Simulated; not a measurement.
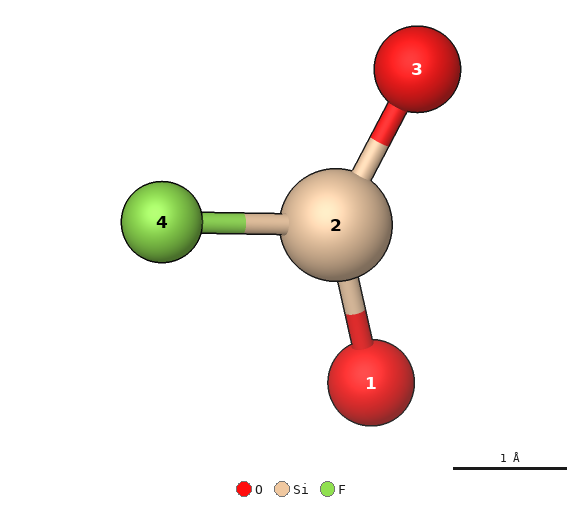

The atoms are numbered. Charge −1, singlet. Computed geometry: PBE-D4/def2-SVPD optimisation. No frequency run is at hand to confirm it as a minimum.

Which atoms are bonded, and how long are the bonds?

```tsv
bond	length (Å)
O1–Si2	1.577
Si2–O3	1.577
Si2–F4	1.691
```

Timing: a run of the calculation behind this (4 atoms in its input) took 9.5 s of wall time on 2 threads of Arm Neoverse V1. The host was shared, and the program was a development build.
